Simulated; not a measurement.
# C₄H₁₂AlBClF: what the fields show

Input file:

```
crystal:
  periodic: [false, false, false]
  atoms:
    - {symbol: Al, position_ang: [-1.032678, -0.723120, -0.481973]}
    - {symbol: C, position_ang: [-1.883822, -1.911978, 0.795442]}
    - {symbol: C, position_ang: [-1.147588, -0.817163, -2.417834]}
    - {symbol: Cl, position_ang: [-1.054856, 1.425437, 0.244672]}
    - {symbol: B, position_ang: [0.976279, 0.852584, 0.513751]}
    - {symbol: F, position_ang: [0.758212, -0.551537, -0.013219]}
    - {symbol: C, position_ang: [1.815098, 1.697443, -0.504274]}
    - {symbol: C, position_ang: [1.229327, 0.826544, 2.059445]}
    - {symbol: H, position_ang: [-1.619604, -2.957748, 0.608674]}
    - {symbol: H, position_ang: [-2.974491, -1.842982, 0.732616]}
    - {symbol: H, position_ang: [-1.601390, -1.677211, 1.825234]}
    - {symbol: H, position_ang: [-0.842245, -1.799850, -2.791172]}
    - {symbol: H, position_ang: [-0.516840, -0.067301, -2.902804]}
    - {symbol: H, position_ang: [-2.173822, -0.651043, -2.760608]}
    - {symbol: H, position_ang: [1.461631, 1.607846, -1.533828]}
    - {symbol: H, position_ang: [2.858575, 1.363274, -0.479462]}
    - {symbol: H, position_ang: [1.809996, 2.756376, -0.235569]}
    - {symbol: H, position_ang: [2.235074, 0.438173, 2.256075]}
    - {symbol: H, position_ang: [1.184666, 1.832732, 2.482697]}
    - {symbol: H, position_ang: [0.518577, 0.199422, 2.602136]}
basis:
  gaussian: {orbitals: def2-TZVPP}
hamiltonian: {xc: pbe0, dispersion: d4}
output: {orbitals: {seedname: orbitals}}
```

Run with:

```sh
dft run in.yaml --threads 4 --pin off --events-out ev --progress --plain --max-ram 41984MiB --backend cuda --devices 0, --max-vram 37GiB
```

The reactant side of a reaction path; geometry: PBE0-D4/def2-TZVP.

The calculation used RKS PBE0-D4/def2-TZVPP.

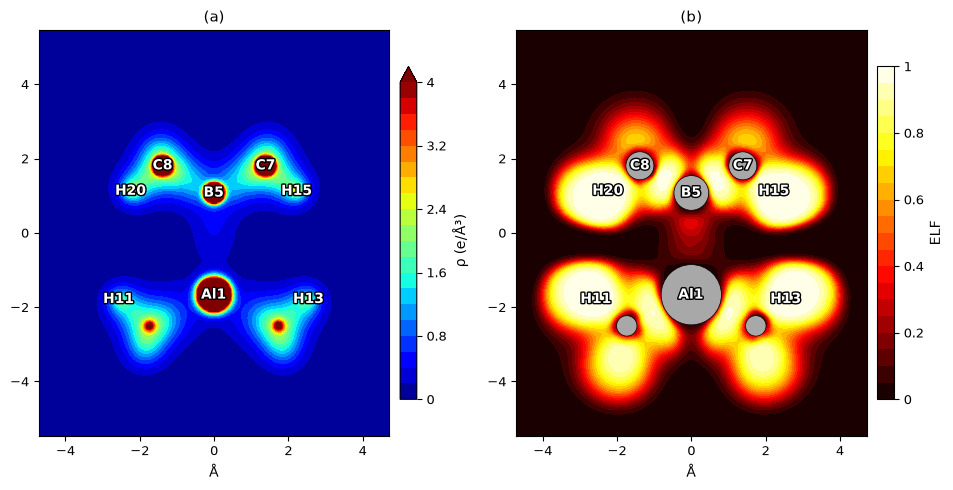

Figure 1. (a) electron density; (b) ELF on the plane of atoms C7, B5 and C8. Grey discs cover the atomic cores in the ELF map.

Describe what can be read from this map.

Answer. The section cuts through Al, B, C and H sites.
C–B (1.57 Å): ρ is about 1.5 e/Å³ halfway; the ELF peaks at about 1 between the atoms; a shared electron pair.
C–H (1.09 Å): ρ is about 1.9 e/Å³ halfway; the ELF climbs to about 1 towards the hydrogen, as it does in any bond to H: an ordinary covalent bond to hydrogen.

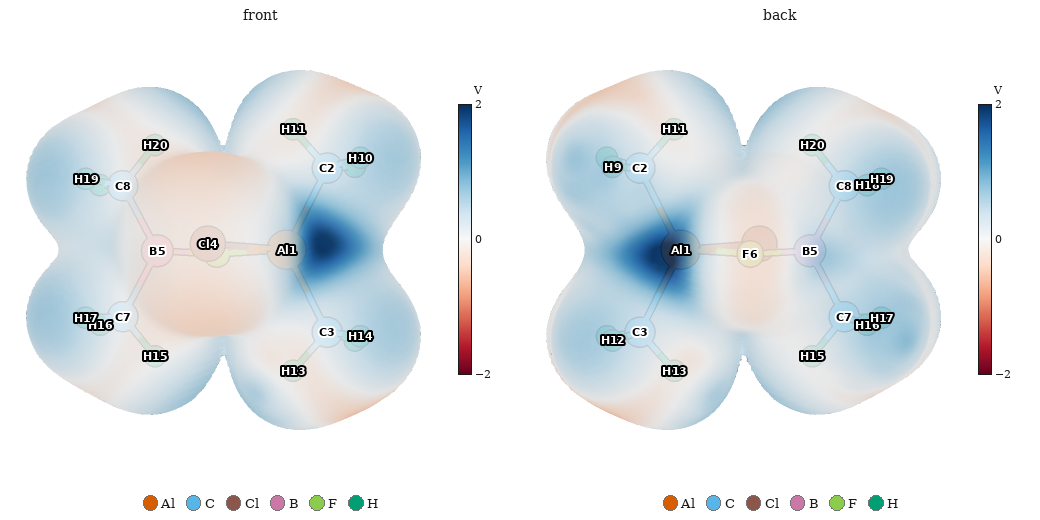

Figure 2. The electrostatic potential painted on the density surface at 0.002 e/bohr³, seen from the front and from behind; the colour scale runs from red (negative) to blue (positive).

Where is the surface potential most negative and most positive?

Answer. The most negative region (about −0.5 V, or −12 kcal/mol for a unit charge) lies over C2 and C3, the most positive (about +1.9 V, or +44 kcal/mol for a unit charge) over Al1.

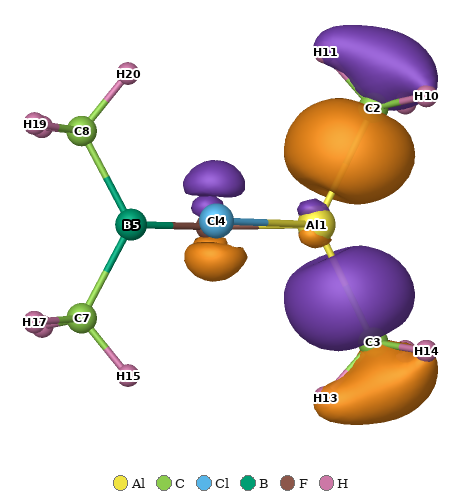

Figure 3. The HOMO at ±0.15 Å⁻³ᐟ² (orange and purple are the two phases), seen across its widest extent.

Where does this orbital lie, and at what energy?

Answer. By Hirshfeld shares it lies mainly on C2 (about 30 %), C3 (about 30 %), Al1 (about 15 %) and Cl4 (about 5 %). Its energy is −7.71 eV.

The PBE0-D4/def2-TZVPP run behind this (20 atoms in its input) needed 2.4 s (wall time) on one NVIDIA H100 GPU, with 4 threads of AMD EPYC 7R13. The host and GPU were shared, and the program was a development build.
